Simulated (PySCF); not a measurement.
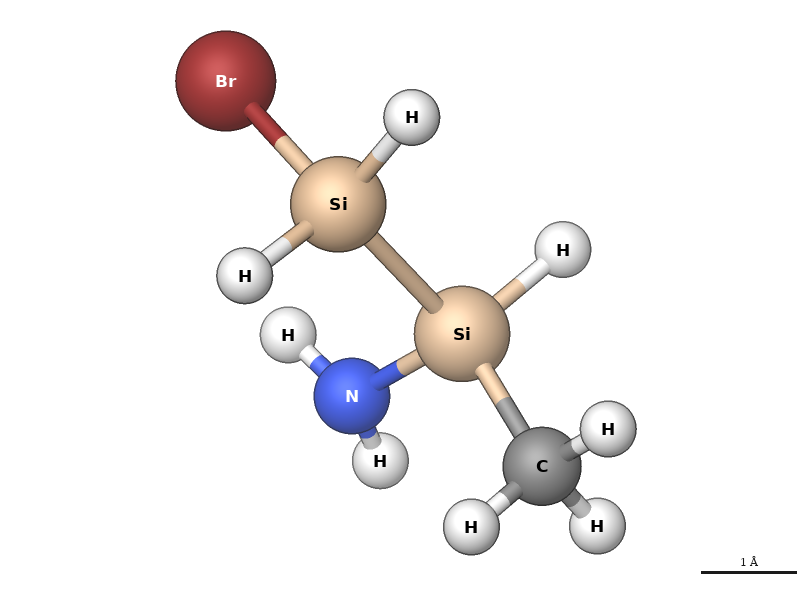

The geometry was computed by an optimisation with PBE0-D3(BJ)/def2-SVP. No frequency run is at hand to confirm it as a minimum.

Description:

The molecule is CH8BrNSi2. Its SMILES string is `C[Si@@H](N)[SiH2]Br`. It has no ring. Among its groups: Si–H bond, Si–N bond. The point group is C1. Coordination, clear cases only: 1 C tetrahedral; 2 Si tetrahedral.

Timing: the PBE0-D3(BJ)/def2-SVP geometry optimisation behind this (13 atoms in its input) took 49 s on one thread of Arm Neoverse V2, with a peak memory of 0.54 GiB. The host was shared, so the time is rough.
